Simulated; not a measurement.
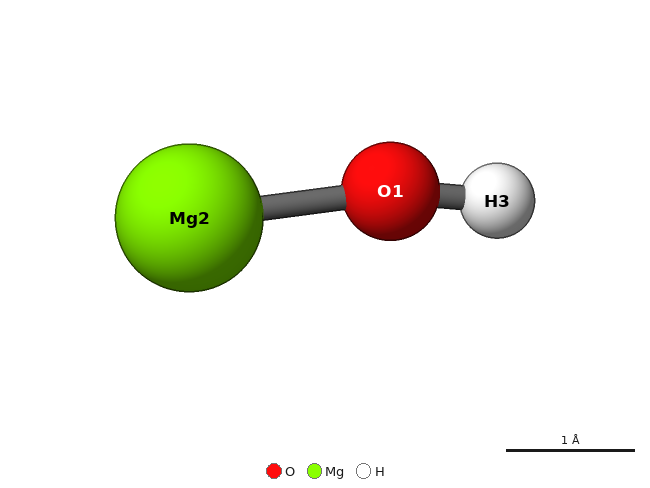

(Drawn from a calculation with the program.)

Atoms carry their numbers in the input. State: neutral, doublet. Geometry: atoms displaced at random (about 0.13 Å) from a stationary point of GFN2-xTB.

What are the angles Mg2–O1–H3?

```tsv
angle	degrees
Mg2–O1–H3	167.2
```

Cost: the CCSD(T)/def2-TZVPP run behind this (3 atoms in its input) took 13 s on 4 threads (processor not recorded). The program was a development build.
